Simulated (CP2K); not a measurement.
# Methylammonium monohydrate: bond lengths

Methylammonium monohydrate (CH₈NO, charge +1), its geometry optimised with PBE in CP2K. Hydrogen atoms carry no label.

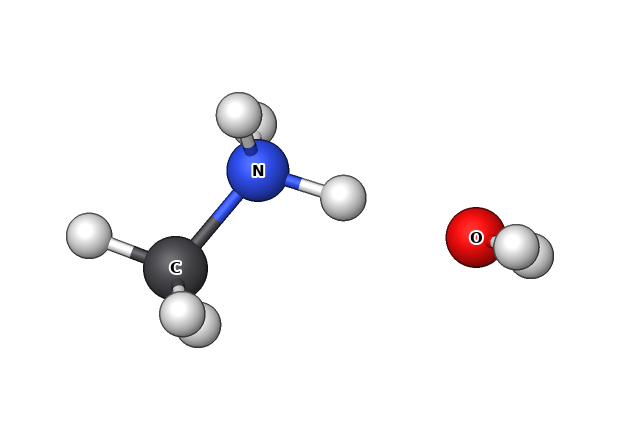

| bond | length (Å) |
| --- | --- |
| C–N | 1.505 |

Cost of the run (CP2K, relaxation, PBE, CH8NO, 11 atoms, charge +1, basis TZV2P-MOLOPT): 71 s of wall time on 2 threads of Arm Neoverse V2, shared host.
